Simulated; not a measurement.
# Infrared and Raman lines of BaCS₃

BaCS₃, trigonal, space group R3m (No. 160), a = 6.478 Å and c = 9.141 Å. The modes were computed with PBEsol by linear response (a plane-wave cutoff of 420 eV and 6 × 6 × 6 k-points), at the computed lattice constants. Each line is drawn with a width of 10 cm⁻¹, chosen for the plot; the lines are those of transverse modes, and the longitudinal ones of polar modes lie higher.

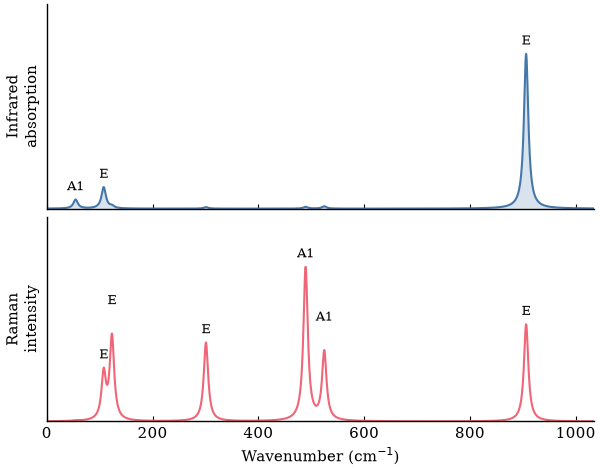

The primitive cell has five atoms, so there are 12 optical modes at the zone centre; they fall on eight frequencies. The strongest infrared line is the E one at 906.2 cm⁻¹. The strongest Raman line is the A1 one at 489.3 cm⁻¹. The crystal lacks a centre of inversion, which lets modes appear in both spectra: 108, 123, 301 and 489 cm⁻¹ among others. The mode at 130 cm⁻¹ has next to no strength in either spectrum. Away from the zone centre this structure has imaginary frequencies with PBEsol, so it isn't stable at this level.

This is a hypothetical crystal: its structure was drawn up for calculations, not measured.

Run time: 3.5 min on 8 threads of Arm Neoverse N1, shared host (DFPT phonons and Raman tensors, PBEsol, BaCS3, 5 atoms, k-mesh 6×6×6, cutoff 420 eV).
